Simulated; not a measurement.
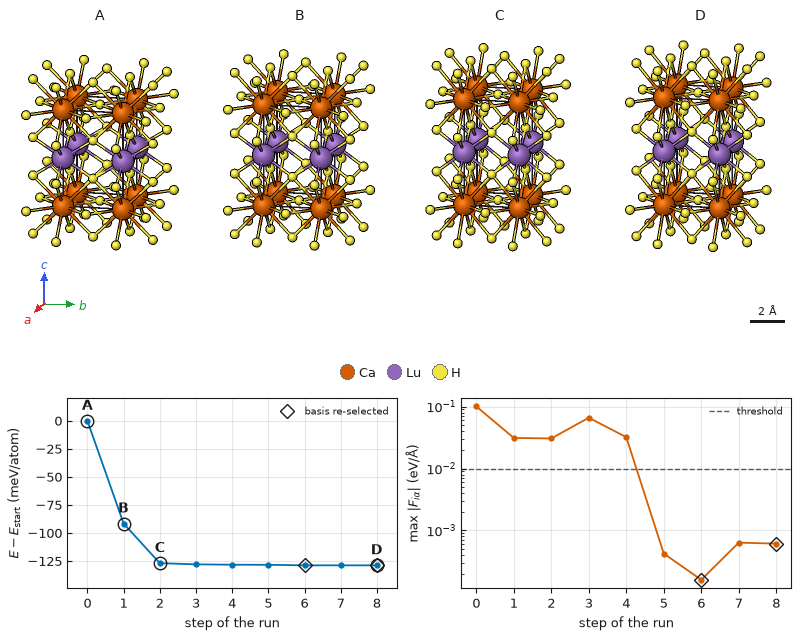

Frames of a relaxation of a crystal of CaLuH₅ (a generated structure, set up in P4/mmm), marked on the history of the run. Style: ball-and-stick. Shown: the cell of the calculation, slightly off an axis.

Level of theory: DFT PBE, scalar-relativistic, plane waves, PAW. Settings: plane-wave cutoff 420 eV; k-point mesh 10 × 10 × 6; occupations gaussian; smearing width 0.1 eV; no spin polarisation; cell and atoms relaxed; force threshold 0.01 eV/Å; at most 80 steps.

Q: Describe the path.

A: After 6 accepted moves (8 points after the start) the energy has fallen by 129 meV per atom. The largest force component goes from 0.1 to 0.00061 eV/Å. Pressure: −2.50 GPa at the start and 0.00 GPa at the end. The SCF was repeated twice at an unchanged geometry on a basis and grid sized afresh for the cell, which shifted the energy by 0.5 meV per atom at most. The largest moves relative to the cell, 0.020 Å, are those of H atoms. Lu and Ca stay in place. The drawn cell changes as follows: a = b 3.717 → 3.437 Å (−7.6 %), c 5.979 → 6.679 Å (+11.7 %); the volume changes by −4.5 %. Some distances before and after: Ca–Lu 2.989 → 3.339 Å, Ca–Ca 3.717 → 3.437 Å, Lu–Lu 3.717 → 3.437 Å, Ca–H 2.629 → 2.430 Å. Among the angles between lasting bonds that change: Lu–H–Lu 115.0° → 105.7°. The space group stays P4/mmm (No. 123). Cost: 2.1 min on 1 thread of Arm Neoverse V1 (shared host), peak memory 0.45 GiB. Energy changes below include the shifts from bases selected anew. From step 0 to 1: volume −2.8 %, energy −91.5 meV per atom. From step 1 to 2: H atoms move most (0.02 Å), volume −4.7 %, energy −35.3 meV per atom. From step 2 to 8: volume +3.1 %, energy −2.0 meV per atom.
